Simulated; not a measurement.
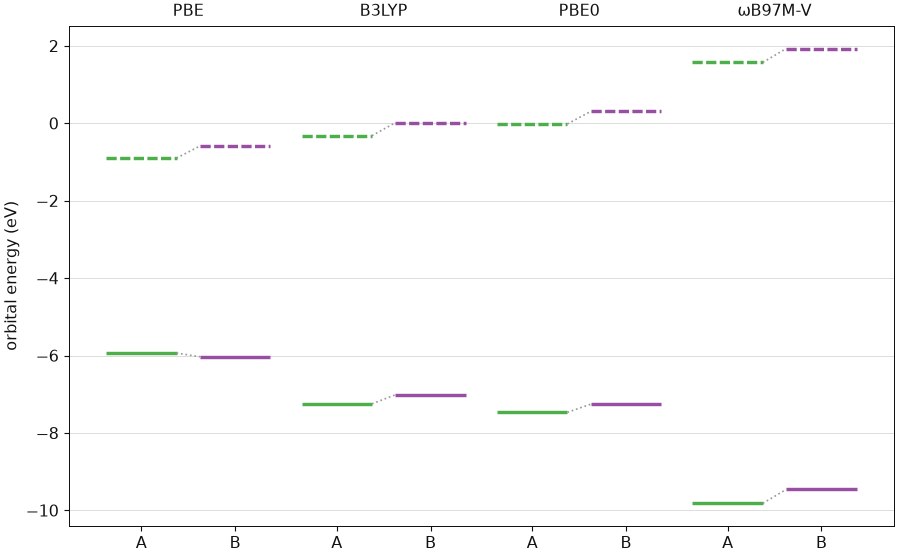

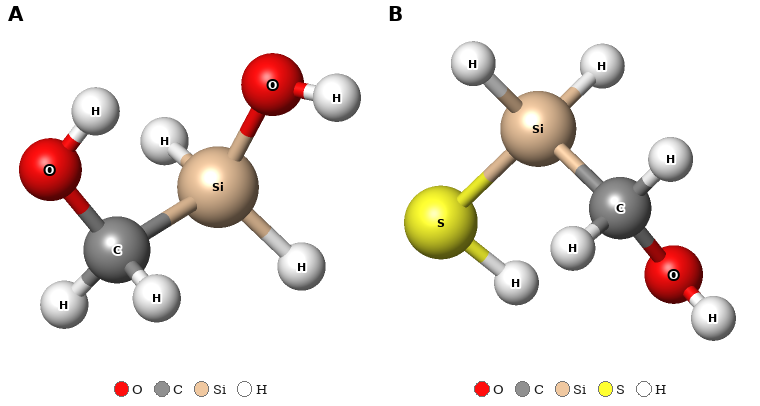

One change: A, CH₆O₂Si (SMILES OC[SiH2]O), becomes B, CH₆OSSi (SMILES OC[SiH2]S). OH on Si is replaced by SH. HOMO (solid) and LUMO (dashed) computed in def2-TZVPP at PBE0-D4/def2-TZVP geometries, both minima by their frequencies, gas phase. Empty levels above zero depend strongly on the basis.

**What does the change do to HOMO and LUMO?**

PBE: the HOMO falls by 0.10 eV, the LUMO rises by 0.31 eV, and the separation goes from 5.04 to 5.45 eV. B3LYP: the HOMO rises by 0.24 eV, the LUMO rises by 0.34 eV, and the separation goes from 6.93 to 7.03 eV. PBE0: the HOMO rises by 0.21 eV, the LUMO rises by 0.33 eV, and the separation goes from 7.45 to 7.56 eV. ωB97M-V: the HOMO rises by 0.36 eV, the LUMO rises by 0.36 eV, and the separation goes from 11.39 to 11.39 eV.

**Do the functionals agree on the effect?**

Not on every direction; the HOMO shift lies between −0.10 and 0.36 eV and the LUMO shift between 0.31 and 0.36 eV, while the separations themselves differ by up to 6.4 eV between functionals.

Note: one conformer of each flexible molecule.
